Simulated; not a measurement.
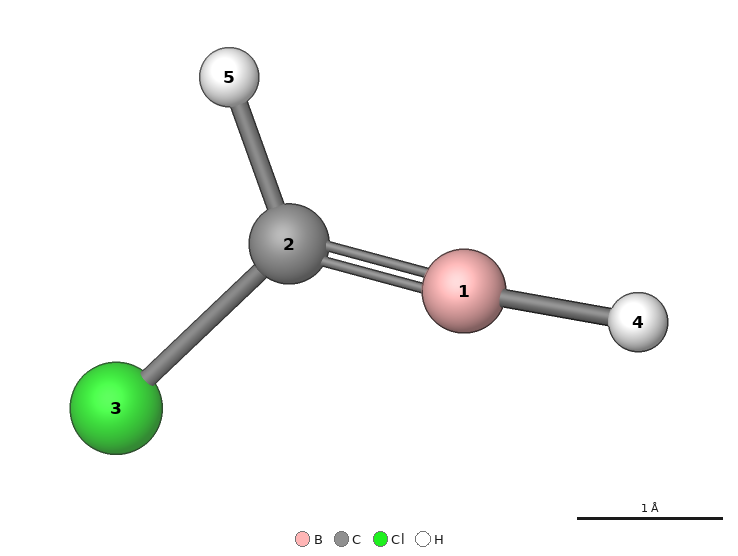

Figure made from data computed with an electronic-structure code.

Geometry: atoms displaced at random (about 0.07 Å) from a stationary point of GFN2-xTB.

> Describe the coordination of atom 1.

B1 has 2 neighbours (C2 at 1.32, H4 at 1.29 Å); the arrangement is linear.

> Describe the coordination of atom 2.

C2 has 3 neighbours (B1 at 1.32, Cl3 at 1.76, H5 at 1.22 Å); the arrangement is trigonal planar.

Timing: the CCSD(T)/def2-TZVPP run behind this (5 atoms in its input) needed 19 s of wall time on 4 threads (processor not recorded). The program was a development build.
